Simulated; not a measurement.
# C$_{2}$H$_{3}$Ge (charge −1): single-point calculation

The run: single-point calculation of C$_{2}$H$_{3}$Ge, charge −1. Method and program: PBE0/def2-TZVP, RKS, dispersion D4.

The geometry was optimised with B3LYP/def2-SVP.

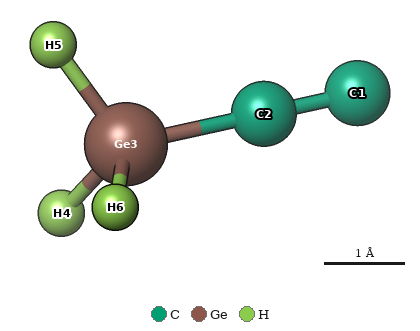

Fig. 1: The structure as given in the input (ball-and-stick view, seen at a tilt; atoms are numbered from 1 in the order of the input). Sticks mark near contacts. Bond lengths as drawn: C–C 1.26 Å, C–Ge 1.85 Å and Ge–H 1.57 Å.

### Input file
```yaml
crystal:
  periodic: [false, false, false]
  atoms:
    - {symbol: C, position_ang: [1.104132, -2.071010, 1.171605]}
    - {symbol: C, position_ang: [0.576295, -1.079773, 0.604634]}
    - {symbol: Ge, position_ang: [-0.201010, 0.380038, -0.231346]}
    - {symbol: H, position_ang: [-1.493090, 0.058380, -1.061109]}
    - {symbol: H, position_ang: [0.719682, 1.120808, -1.263344]}
    - {symbol: H, position_ang: [-0.663809, 1.527556, 0.733260]}
basis:
  gaussian: {orbitals: def2-TZVP}
total_charge: -1
hamiltonian: {xc: pbe0, dispersion: d4}
```

Run on 1 thread of Intel Xeon (Granite Rapids), 32 GiB of memory available, shared host.

Launched with:
```bash
dft run job.yaml --threads 1 --pin off --max-ram 3480MiB --events-out events.jsonl --progress --plain --runs-dir runs
```

### Log
```
Functional definition: PBE0
  name "PBE0"
  parameter a = 0.25
  parameter kappa = 0.804
  parameter beta = 0.06672455060314922
  exchange = (1 - a)*pbe_x(kappa = kappa, mu = beta*pi^2/3) + a*exact_x
  correlation = pbe_c(beta = beta)
893 factors; their error is unknown
mean field evaluation 1: about -58625.7127 eV, gradient 4.2e1 eV
mean field evaluation 2: about -58613.1539 eV, gradient 7.8e1 eV
mean field evaluation 4: about -58629.2243 eV, gradient 9.0e0 eV
mean field evaluation 8: about -58629.6806 eV, gradient 2.2e-1 eV
mean field -58629.68064380 eV, -2154.6010230347 hartree, gradient 2.6e-5 eV, S^2 0.000000; 0 other end points of the search recorded, 0 dependent functions left out
reference -58629.68066837 eV, -2154.6010239378 hartree; 24, 24 occupied and 104, 104 virtual orbitals, 893 factors
Total energy: -58629.78848344 eV, -2154.6049860686 hartree
```

### Key numbers

| quantity | value |
| --- | --- |
| outcome | converged |
| total energy | −2154.604986 hartree |
| SCF energy | −2154.601024 hartree |
| dispersion energy | −0.003962 hartree |
| basis functions | 128 |
| SCF solution under orbital rotations | stable |
| wall time | 1.7 s |
| peak memory | 0.23 GiB |
